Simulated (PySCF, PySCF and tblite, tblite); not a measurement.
# C5H7FOSi: a path driven as rotation about a bond, and NMR exchange

Aim: the barrier and rate of rotation about a bond in C5H7FOSi (`FC1=C(O[SiH3])C=CC1`), and what it does to NMR lines.

Computed with tblite 0.8.0 (tight binding) and PySCF 2.14.0 (DFT, with response routines of our own); each step states its level. Atoms count from 0 throughout.

## 1. The starting structure

15 atoms, charge 0, multiplicity 1; geometry from: force field or distance geometry start.

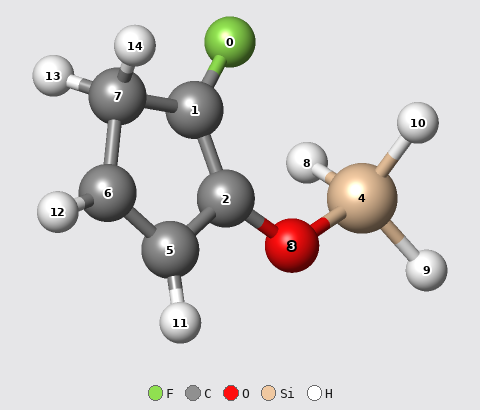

The starting geometry (fluorine green, carbon grey, oxygen red, silicon light orange, hydrogen white), atoms numbered.

## 2. GFN2-xTB relaxation, start minimum

The job: settings as JSON, then the geometry in Å.

```
{"job": {"xc": "GFN2-xTB", "basis": "xTB", "kind": "relax"}, "charge": 0, "multiplicity": 1}
F      0.336800     1.804900     0.775300
C     -0.399800     0.771900     0.322100
C      0.109700    -0.382800    -0.162500
O      1.359500    -0.840500    -0.384500
Si     2.740400    -0.004300    -0.012300
C     -1.002900    -1.243900    -0.534500
C     -2.159700    -0.626000    -0.263400
C     -1.885300     0.735900     0.329800
H      2.799600     1.254800    -0.802800
H      3.920300    -0.825400    -0.377200
H      2.805600     0.290400     1.433000
H     -0.879100    -2.230800    -0.955600
H     -3.149300    -1.038400    -0.420700
H     -2.301400     1.521200    -0.309100
H     -2.298700     0.820900     1.340600
```

Run with:

```console
> OMP_NUM_THREADS=1 python ens_run.py task.json out
```

This one command runs the whole study; its stages follow in the order run.

Standard output:

```text
step      E/eV     max force
  0    -675.43726    1.017
  1    -675.48371    0.704
  2    -675.52531    0.390
  3    -675.53553    0.360
  4    -675.54851    0.309
  5    -675.55846    0.271
  6    -675.56641    0.249
  7    -675.57284    0.185
  8    -675.57617    0.166
  9    -675.57920    0.170
 10    -675.58295    0.186
 11    -675.58697    0.181
 12    -675.58915    0.102
 13    -675.59004    0.080
 14    -675.59062    0.075
 15    -675.59105    0.043
 16    -675.59134    0.041
 17    -675.59162    0.046
 18    -675.59190    0.049
 19    -675.59212    0.039
 20    -675.59225    0.028
 21    -675.59235    0.031
 22    -675.59252    0.051
 23    -675.59279    0.062
 24    -675.59319    0.060
 25    -675.59363    0.043
 26    -675.59404    0.050
 27    -675.59438    0.054
 28    -675.59464    0.040
 29    -675.59477    0.024
 30    -675.59484    0.021
 31    -675.59491    0.026
 32    -675.59499    0.029
 33    -675.59506    0.026
 34    -675.59511    0.015
 35    -675.59514    0.013
 36    -675.59517    0.018
 37    -675.59519    0.014
 38    -675.59520    0.008
 39    -675.59521    0.008
 40    -675.59522    0.008
 41    -675.59523    0.007
 42    -675.59523    0.004
 43    -675.59523    0.003
```

Gain 0.158 eV; displacement 0.09 Å root mean square.

## 3. Relaxed scan, rotation

The job: settings as JSON, then the geometry in Å.

```
{"job": {"xc": "GFN2-xTB", "basis": "xTB", "coordinate": [["t", [1, 2, 3, 4], 0.5], ["t", [5, 2, 3, 4], 0.5]], "kind": "drive"}, "charge": 0, "multiplicity": 1}
F      0.271960     1.826948     0.778944
C     -0.406356     0.753053     0.322480
C      0.120405    -0.383055    -0.168306
O      1.397935    -0.741366    -0.330160
Si     2.792289     0.045385     0.002592
C     -0.989774    -1.252253    -0.534609
C     -2.150366    -0.642449    -0.265380
C     -1.896356     0.710566     0.314688
H      2.879697     1.284753    -0.767254
H      3.710330    -0.989128    -0.448045
H      2.890146     0.335972     1.431735
H     -0.844456    -2.229578    -0.955374
H     -3.138544    -1.030413    -0.425849
H     -2.326701     1.507315    -0.295894
H     -2.314620     0.812240     1.318520
```

Standard output:

```text
point  coordinate     E/eV
  0    -75.000     -675.58754
  1    -60.100     -675.56670
  2    -45.100     -675.54928
  3    -30.100     -675.52034
  4    -15.100     -675.49112
  5      0.000     -675.47010
  6     15.100     -675.46225
  7     30.300     -675.46762
  8     45.400     -675.48721
  9     60.300     -675.52584
 10     75.200     -675.53776
 11     90.200     -675.53940
```

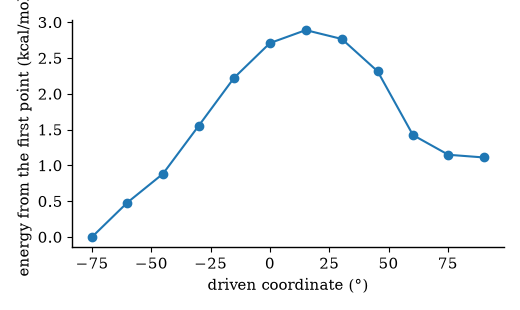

Energy along the scan.

## 4. Nudged elastic band, leg 1

The job, as its differences from that of step 3:

```diff
@@ -1,2 +1,2 @@
-{"job": {"xc": "GFN2-xTB", "basis": "xTB", "coordinate": [["t", [1, 2, 3, 4], 0.5], ["t", [5, 2, 3, 4], 0.5]], "kind": "drive"}, "charge": 0, "multiplicity": 1}
+{"job": {"xc": "GFN2-xTB", "basis": "xTB", "kind": "neb"}, "charge": 0, "multiplicity": 1}
 F      0.271960     1.826948     0.778944
```

Standard output:

```text
image   E - E0 / eV
  0       0.0000
  1       0.0361
  2       0.0622
  3       0.1259
  4       0.1077
  5       0.0648
  6       0.0521
```

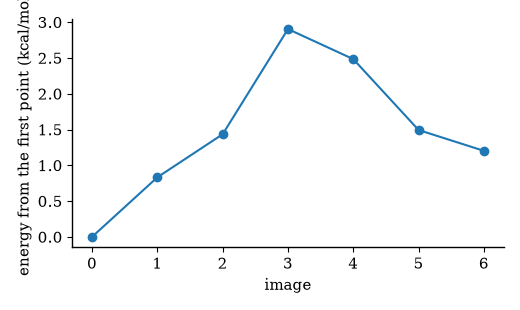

Energy along the band.

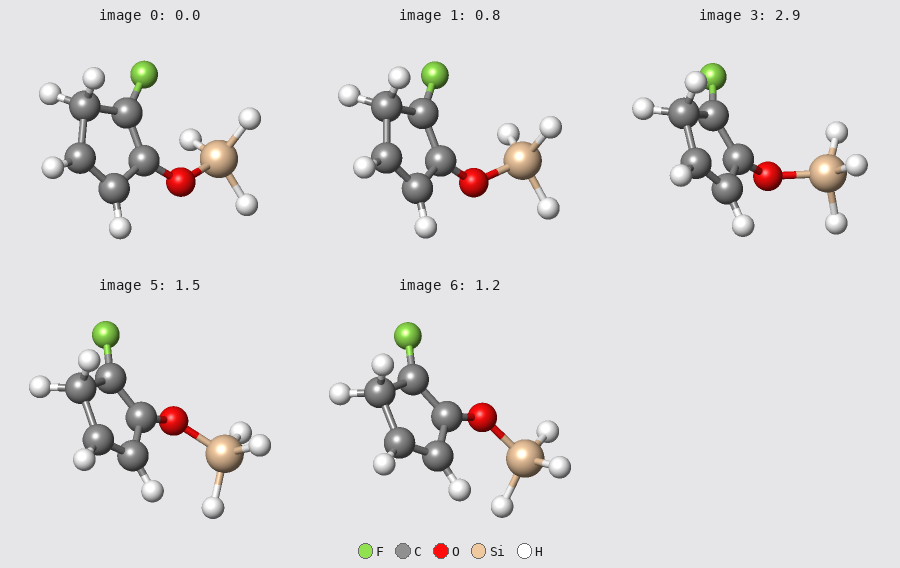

Images along the band, with energies in kcal/mol.

## 5. Saddle search, leg 1

The job: settings as JSON, then the geometry in Å.

```
{"job": {"xc": "GFN2-xTB", "basis": "xTB", "kind": "saddle"}, "charge": 0, "multiplicity": 1}
F     -0.223293     2.407279     0.037236
C     -0.622344     1.124562    -0.052174
C      0.122209     0.053142    -0.381154
O      1.412923    -0.019308    -0.734362
Si     2.816260    -0.232364     0.059109
C     -0.747806    -1.113661    -0.333438
C     -1.985322    -0.744556     0.013999
C     -2.032957     0.730808     0.237922
H      3.449720     1.064170     0.286067
H      3.541844    -1.074414    -0.882015
H      2.572092    -0.913510     1.332016
H     -0.393625    -2.103663    -0.553212
H     -2.842421    -1.381003     0.127069
H     -2.750092     1.224878    -0.420592
H     -2.317187     0.977641     1.263531
```

Standard output:

```text
step      E/eV     max force
  0    -675.46932   0.0370
  1    -675.46787   0.0540
  2    -675.46630   0.1348
  3    -675.46753   0.0261
  4    -675.46728   0.0405
  5    -675.46762   0.0477
  6    -675.46833   0.0404
  7    -675.47040   0.0570
  8    -675.47284   0.0717
  9    -675.47488   0.1377
 10    -675.47369   0.0372
 11    -675.47501   0.0151
 12    -675.47690   0.0325
 13    -675.47875   0.0379
 14    -675.48050   0.0406
 15    -675.48213   0.0397
 16    -675.48410   0.0477
 17    -675.48535   0.0711
 18    -675.48649   0.0560
 19    -675.48700   0.1024
 20    -675.48685   0.0728
 21    -675.48717   0.0119
 22    -675.48758   0.0318
 23    -675.48734   0.0058
 24    -675.48759   0.0079
 25    -675.48780   0.0100
 26    -675.48798   0.0051
 27    -675.48814   0.0158
 28    -675.48827   0.0198
 29    -675.48836   0.0130
 30    -675.48841   0.0099
 31    -675.48846   0.0086
 32    -675.48847   0.0055
 33    -675.48849   0.0055
 34    -675.48849   0.0032
lowest wavenumbers (cm-1): -113.9 16.8 122.4 204.9 243.4 286.8
```

Point group C1; 1 imaginary mode, 114i cm⁻¹, carried by H9, H8, H10, O3. It was not shown to link both ends.

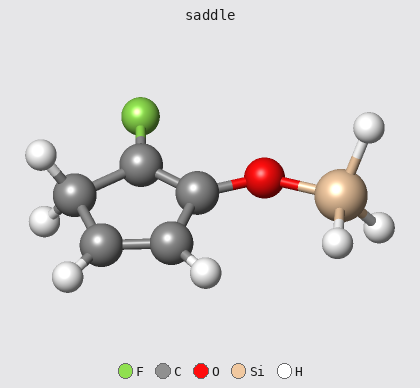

The saddle point.

## 6. Saddle search, leg 1

The job: settings as JSON, then the geometry in Å.

```
{"job": {"xc": "GFN2-xTB", "basis": "xTB", "kind": "saddle"}, "charge": 0, "multiplicity": 1}
F     -0.314178     2.467023    -0.012881
C     -0.662141     1.168329    -0.067882
C      0.129049     0.117818    -0.353516
O      1.427255     0.113908    -0.683394
Si     2.818688    -0.288820     0.055141
C     -0.697141    -1.079719    -0.286151
C     -1.954315    -0.748342     0.030591
C     -2.061288     0.730271     0.209245
H      3.535202     0.957177     0.309714
H      3.474068    -1.148237    -0.925398
H      2.554994    -0.990894     1.313443
H     -0.306257    -2.061392    -0.479146
H     -2.790823    -1.412065     0.145551
H     -2.779735     1.182289    -0.477880
H     -2.373377     0.992655     1.222564
```

Standard output:

```text
step      E/eV     max force
  0    -675.46225   0.0279
  1    -675.46458   0.0441
  2    -675.46690   0.1001
  3    -675.46581   0.0151
  4    -675.46743   0.0294
  5    -675.46914   0.0363
  6    -675.47098   0.0203
  7    -675.47334   0.0509
  8    -675.47202   0.0117
  9    -675.47343   0.0184
 10    -675.47483   0.0224
 11    -675.47627   0.0140
 12    -675.47812   0.0313
 13    -675.47987   0.0400
 14    -675.48155   0.0406
 15    -675.48309   0.0329
 16    -675.48479   0.0587
 17    -675.48589   0.0695
 18    -675.48681   0.0505
 19    -675.48732   0.1257
 20    -675.48737   0.0220
 21    -675.48759   0.0301
 22    -675.48789   0.0371
 23    -675.48813   0.0248
 24    -675.48825   0.0235
 25    -675.48824   0.0594
 26    -675.48836   0.0081
 27    -675.48840   0.0172
 28    -675.48845   0.0046
 29    -675.48847   0.0086
 30    -675.48848   0.0051
 31    -675.48850   0.0032
lowest wavenumbers (cm-1): -114.0 16.5 122.4 204.9 243.4 286.8
```

Point group C1; 1 imaginary mode, 114i cm⁻¹, carried by H9, H8, H10, O3. It was not shown to link both ends.

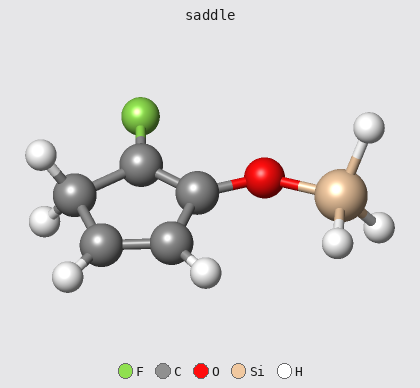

The saddle point.

## 7. Shieldings, start: PBE0/pcSseg-1 in acetone

The job: settings as JSON, then the geometry in Å.

```
{"job": {"kind": "nmr", "xc": "PBE0", "basis": "pcSseg-1", "solvent": "acetone", "pop": false}, "charge": 0, "multiplicity": 1}
F      0.271960     1.826948     0.778944
C     -0.406356     0.753053     0.322480
C      0.120405    -0.383055    -0.168306
O      1.397935    -0.741366    -0.330160
Si     2.792289     0.045385     0.002592
C     -0.989774    -1.252253    -0.534609
C     -2.150366    -0.642449    -0.265380
C     -1.896356     0.710566     0.314688
H      2.879697     1.284753    -0.767254
H      3.710330    -0.989128    -0.448045
H      2.890146     0.335972     1.431735
H     -0.844456    -2.229578    -0.955374
H     -3.138544    -1.030413    -0.425849
H     -2.326701     1.507315    -0.295894
H     -2.314620     0.812240     1.318520
```

Standard output:

```text
coarse grid: 13568 points
cycle   1  E = -658.5475253962  dE =  1.370e+00  |g| = 7.089e-01  |ddm| = 3.682e+00
cycle   2  E = -658.4415141128  dE =  1.060e-01  |g| = 1.044e+00  |ddm| = 1.389e+00
cycle   3  E = -658.6331451471  dE = -1.916e-01  |g| = 1.315e-01  |ddm| = 9.444e-01
cycle   4  E = -658.6365548767  dE = -3.410e-03  |g| = 4.433e-02  |ddm| = 1.431e-01
cycle   5  E = -658.6369370211  dE = -3.821e-04  |g| = 1.326e-02  |ddm| = 4.221e-02
cycle   6  E = -658.6369713689  dE = -3.435e-05  |g| = 4.251e-03  |ddm| = 1.389e-02
cycle   7  E = -658.6369754917  dE = -4.123e-06  |g| = 6.958e-04  |ddm| = 3.864e-03
final grid: 128384 points
cycle   8  E = -658.7000117029  dE = -2.651e-05  |g| = 1.000e-02  |ddm| = 3.039e-02
cycle   9  E = -658.6999882995  dE =  2.340e-05  |g| = 1.530e-02  |ddm| = 1.865e-02
cycle  10  E = -658.7000310026  dE = -4.270e-05  |g| = 1.200e-03  |ddm| = 1.164e-02
cycle  11  E = -658.7000313120  dE = -3.094e-07  |g| = 2.771e-04  |ddm| = 1.134e-03
cycle  12  E = -658.7000313260  dE = -1.403e-08  |g| = 1.323e-04  |ddm| = 3.426e-04
cycle  13  E = -658.7000313296  dE = -3.594e-09  |g| = 2.098e-05  |ddm| = 1.249e-04
cycle  14  E = -658.7000313297  dE = -8.504e-11  |g| = 6.009e-06  |ddm| = 2.400e-05
converged SCF energy = -658.7000313297

GIAO shielding tensors (ppm)
atom      isotropic    diamagn.    paramagn.     s11        s22        s33       span
  0 F      346.966     475.562    -128.595    261.190    327.344    452.364    191.174
  1 C       30.162     253.344    -223.181    -24.266     50.750     64.004     88.270
  2 C       46.597     252.285    -205.687    -22.894     63.688     98.998    121.892
  3 O      264.916     396.795    -131.878    166.252    263.842    364.656    198.404
  4 Si     380.222     879.683    -499.460    341.624    344.979    454.064    112.440
  5 C       49.040     252.204    -203.164    -51.286     59.343    139.064    190.349
  6 C       57.425     256.752    -199.327    -54.980     61.254    166.000    220.981
  7 C      147.296     252.702    -105.406    139.669    143.962    158.257     18.588
  8 H       26.478      29.456      -2.978     23.490     25.083     30.860      7.371
  9 H       26.744      28.920      -2.176     22.741     25.490     32.001      9.261
 10 H       26.478      29.458      -2.980     23.497     25.078     30.860      7.364
 11 H       25.124      31.024      -5.900     23.546     24.852     26.974      3.428
 12 H       25.367      30.401      -5.033     23.840     25.332     26.930      3.090
 13 H       28.211      28.531      -0.320     23.945     26.452     34.236     10.292
 14 H       28.209      28.539      -0.330     23.944     26.448     34.235     10.291
```

It took 18 s on 1 thread of Arm Neoverse V2, shared host; peak memory 1 GiB.

Key values: HOMO -6.09 eV, LUMO -0.46 eV; dipole 1.29 D.

## 8. Shieldings, saddle of leg 1: PBE0/pcSseg-1 in acetone

The job: settings as JSON, then the geometry in Å.

```
{"job": {"kind": "nmr", "xc": "PBE0", "basis": "pcSseg-1", "solvent": "acetone", "pop": false}, "charge": 0, "multiplicity": 1}
F     -0.574221     2.586414    -0.420384
C     -0.775272     1.276334    -0.186692
C      0.153809     0.303673    -0.102583
O      1.474585     0.443401    -0.242950
Si     2.821230    -0.446962    -0.074248
C     -0.548823    -0.943077     0.162639
C     -1.866181    -0.717855     0.234847
C     -2.148498     0.731712     0.017709
H      3.584710     0.228961     0.969550
H      3.448951    -0.397118    -1.390195
H      2.541373    -1.830987     0.314055
H     -0.040522    -1.882572     0.274207
H     -2.638491    -1.441040     0.418389
H     -2.788113     0.900813    -0.851226
H     -2.644537     1.188302     0.876881
```

Standard output:

```text
coarse grid: 13568 points
cycle   1  E = -658.5419631392  dE =  1.377e+00  |g| = 7.129e-01  |ddm| = 3.667e+00
cycle   2  E = -658.4411095322  dE =  1.009e-01  |g| = 1.036e+00  |ddm| = 1.388e+00
cycle   3  E = -658.6278947414  dE = -1.868e-01  |g| = 1.317e-01  |ddm| = 9.246e-01
cycle   4  E = -658.6313205336  dE = -3.426e-03  |g| = 4.356e-02  |ddm| = 1.454e-01
cycle   5  E = -658.6316869240  dE = -3.664e-04  |g| = 1.363e-02  |ddm| = 4.377e-02
cycle   6  E = -658.6317239301  dE = -3.701e-05  |g| = 4.136e-03  |ddm| = 1.454e-02
cycle   7  E = -658.6317278749  dE = -3.945e-06  |g| = 7.236e-04  |ddm| = 3.898e-03
final grid: 128384 points
cycle   8  E = -658.6961454714  dE = -3.117e-05  |g| = 9.877e-03  |ddm| = 3.506e-02
cycle   9  E = -658.6961235802  dE =  2.189e-05  |g| = 1.498e-02  |ddm| = 1.846e-02
cycle  10  E = -658.6961641869  dE = -4.061e-05  |g| = 1.099e-03  |ddm| = 1.137e-02
cycle  11  E = -658.6961644379  dE = -2.510e-07  |g| = 2.894e-04  |ddm| = 1.060e-03
cycle  12  E = -658.6961644538  dE = -1.593e-08  |g| = 1.324e-04  |ddm| = 3.688e-04
cycle  13  E = -658.6961644574  dE = -3.638e-09  |g| = 2.130e-05  |ddm| = 1.332e-04
cycle  14  E = -658.6961644575  dE = -9.072e-11  |g| = 5.443e-06  |ddm| = 2.420e-05
converged SCF energy = -658.6961644575

GIAO shielding tensors (ppm)
atom      isotropic    diamagn.    paramagn.     s11        s22        s33       span
  0 F      336.876     472.751    -135.875    253.136    299.179    458.313    205.177
  1 C       30.015     251.145    -221.130    -23.483     48.357     65.170     88.653
  2 C       49.544     251.656    -202.112    -16.241     65.735     99.139    115.380
  3 O      280.743     398.405    -117.662    201.396    276.766    364.066    162.670
  4 Si     388.376     879.687    -491.311    350.305    356.688    458.134    107.828
  5 C       53.416     254.737    -201.321    -49.704     59.802    150.149    199.852
  6 C       58.115     256.244    -198.129    -53.635     60.732    167.249    220.884
  7 C      147.545     254.767    -107.222    139.173    145.473    157.989     18.816
  8 H       26.570      28.795      -2.226     22.928     24.984     31.796      8.868
  9 H       26.567      28.779      -2.212     23.015     24.885     31.802      8.787
 10 H       26.249      29.454      -3.205     22.718     25.678     30.350      7.632
 11 H       24.898      32.513      -7.615     22.654     23.983     28.057      5.403
 12 H       25.407      31.057      -5.650     23.944     25.331     26.947      3.003
 13 H       28.298      28.352      -0.055     24.124     26.378     34.391     10.267
 14 H       28.296      28.460      -0.163     24.150     26.376     34.362     10.212
```

Wall time 17 s (1 thread of Arm Neoverse V2, shared host); peak memory 0.92 GiB.

This run: HOMO -6.00 eV, LUMO -0.46 eV; dipole 2.83 D.

## 9. Shieldings, end: PBE0/pcSseg-1 in acetone

The job: settings as JSON, then the geometry in Å.

```
{"job": {"kind": "nmr", "xc": "PBE0", "basis": "pcSseg-1", "solvent": "acetone", "pop": false}, "charge": 0, "multiplicity": 1}
F     -0.637830     2.646688     0.020542
C     -0.790445     1.310427     0.013716
C      0.174976     0.370531    -0.003438
O      1.497311     0.575608    -0.016679
Si     2.776464    -0.430516    -0.037885
C     -0.484515    -0.926115    -0.004891
C     -1.812973    -0.764104     0.011085
C     -2.147108     0.690741     0.024717
H      3.839298     0.558583    -0.042109
H      2.748374    -1.276630    -1.233891
H      2.773469    -1.293844     1.146072
H      0.064134    -1.850075    -0.017664
H     -2.561098    -1.534402     0.013853
H     -2.736715     0.986196    -0.845674
H     -2.717524     0.974469     0.911665
```

Standard output:

```text
coarse grid: 13568 points
cycle   1  E = -658.5447676062  dE =  1.377e+00  |g| = 7.118e-01  |ddm| = 3.672e+00
cycle   2  E = -658.4450518649  dE =  9.972e-02  |g| = 1.033e+00  |ddm| = 1.451e+00
cycle   3  E = -658.6309543949  dE = -1.859e-01  |g| = 1.286e-01  |ddm| = 9.640e-01
cycle   4  E = -658.6342129502  dE = -3.259e-03  |g| = 4.258e-02  |ddm| = 1.424e-01
cycle   5  E = -658.6345658937  dE = -3.529e-04  |g| = 1.314e-02  |ddm| = 4.317e-02
cycle   6  E = -658.6345998635  dE = -3.397e-05  |g| = 4.176e-03  |ddm| = 1.429e-02
cycle   7  E = -658.6346038782  dE = -4.015e-06  |g| = 6.933e-04  |ddm| = 3.921e-03
final grid: 128384 points
cycle   8  E = -658.6977550031  dE = -2.731e-05  |g| = 9.926e-03  |ddm| = 3.166e-02
cycle   9  E = -658.6977330586  dE =  2.194e-05  |g| = 1.497e-02  |ddm| = 1.887e-02
cycle  10  E = -658.6977742258  dE = -4.117e-05  |g| = 1.185e-03  |ddm| = 1.182e-02
cycle  11  E = -658.6977745182  dE = -2.924e-07  |g| = 2.632e-04  |ddm| = 1.100e-03
cycle  12  E = -658.6977745306  dE = -1.239e-08  |g| = 1.295e-04  |ddm| = 3.448e-04
cycle  13  E = -658.6977745341  dE = -3.550e-09  |g| = 2.261e-05  |ddm| = 1.341e-04
cycle  14  E = -658.6977745342  dE = -1.037e-10  |g| = 5.150e-06  |ddm| = 2.544e-05
converged SCF energy = -658.6977745342

GIAO shielding tensors (ppm)
atom      isotropic    diamagn.    paramagn.     s11        s22        s33       span
  0 F      333.923     472.606    -138.683    247.230    295.558    458.981    211.751
  1 C       29.415     251.199    -221.784    -23.805     47.113     64.935     88.740
  2 C       48.460     252.163    -203.702    -19.014     64.409     99.986    119.000
  3 O      275.259     396.503    -121.244    195.391    264.833    365.554    170.162
  4 Si     386.971     879.549    -492.578    347.817    354.352    458.743    110.925
  5 C       52.855     256.587    -203.732    -48.161     61.647    145.077    193.238
  6 C       57.827     256.132    -198.305    -53.695     60.348    166.827    220.523
  7 C      147.068     254.870    -107.802    138.427    144.924    157.855     19.428
  8 H       26.743      28.796      -2.052     22.789     25.558     31.883      9.094
  9 H       26.526      29.218      -2.692     23.511     24.786     31.281      7.769
 10 H       26.526      29.225      -2.699     23.510     24.788     31.280      7.769
 11 H       25.064      32.769      -7.705     23.232     24.092     27.867      4.635
 12 H       25.394      31.139      -5.745     23.888     25.266     27.029      3.141
 13 H       28.254      28.428      -0.174     24.079     26.341     34.343     10.264
 14 H       28.253      28.435      -0.183     24.079     26.339     34.341     10.262
```

Wall time 18 s (1 thread of Arm Neoverse V2, shared host); peak memory 0.89 GiB.

This run: HOMO -6.04 eV, LUMO -0.51 eV; dipole 2.88 D.

[end of part 1 of 2]
